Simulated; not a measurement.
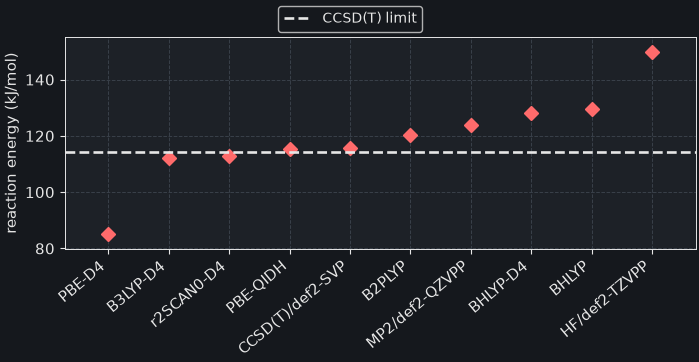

Electronic reaction energy of CdSiH₃OBr ([SiH3][O][Cd][Br]) + BSiH₄Cl (B[SiH2]Cl) → BSi₂H₆Cl ([SiH3]B[SiH2]Cl) + CdHOBr ([OH][Cd][Br]) (SMILES in brackets) at several levels (functionals in def2-TZVPP unless a basis is named), isolated molecules at PBE0-D4 triple-zeta geometries, minima by their frequencies, no zero-point or thermal terms. The line is frozen-core CCSD(T) at the basis limit (MP2 extrapolated from triple and quadruple zeta, plus CCSD(T) less MP2 in a smaller set). PBE-QIDH and B2PLYP hold a correlation term that converges slowly with the basis, so part of the distance to the limit is basis error. No dispersion term is added to PBE-QIDH, B2PLYP and BHLYP. The distance of CCSD(T)/def2-SVP and MP2/def2-QZVPP to the limit includes basis error. Core potentials past Kr.

Question: What range do the values span, the line included?

Answer: From 85.0 kJ/mol (PBE-D4) to 149.9 kJ/mol (HF/def2-TZVPP).

Question: What do zero-point energy and temperature add?

Answer: Zero-point change 0.5 kJ/mol; at 298.15 K and 1 bar the CCSD(T) limit plus thermal terms gives an enthalpy of reaction of 115.8 and a free energy of 115.4 kJ/mol (harmonic PBE0-D4 modes, ideal gas).

Known limits of this run: no scalar relativity up to krypton; outer-core shells are correlated without core-valence functions, which makes the correlated values less sure; one conformer of each flexible molecule.
